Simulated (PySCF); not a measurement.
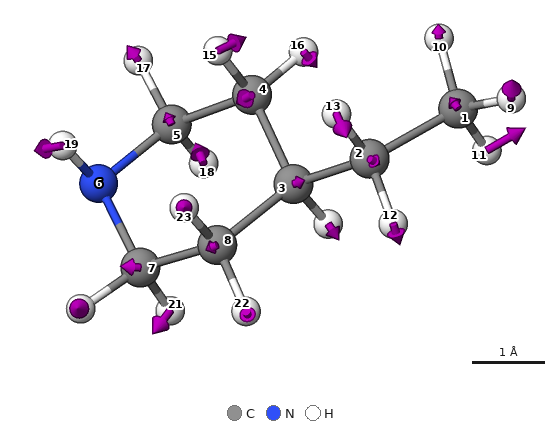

This is a relaxation of C7H15N. The starting structure is drawn; purple arrows show the displacements, 10 times their true length. The two geometries are superimposed by the best rigid fit.

Style: ball-and-stick. Shown from a free direction.

The start comes from GFN2-xTB. Its atoms were then displaced at random by about 0.01 Å.

All numbers below come from PBE0-D3(BJ)/def2-SVP geometry optimisation, gas phase (PySCF 2.14.0, density-fitted response routines). 

Atoms of which element are displaced furthest, and by how much?

Hydrogen: up to 0.066 Å, against 0.042 Å for carbon.

What happened in the run?

The energy falls by 4.08 kcal/mol in 6 geometry steps. An H atom moves most after the best rigid fit: 0.066 Å. By element the largest moves are H 0.066 Å, C 0.042 Å, N 0.007 Å. Among the contacts that change: C–H 1.055 → 1.100 Å, C–C 1.564 → 1.529 Å, C–C 1.504 → 1.529 Å, C–H 1.081 → 1.106 Å. Bond angles that change, for instance: C–C–H 114.0° → 110.9°, C–C–C 108.6° → 111.5°, H–C–H 109.2° → 106.5°. Cost: 97 s on 1 thread of Arm Neoverse V2 (shared host).
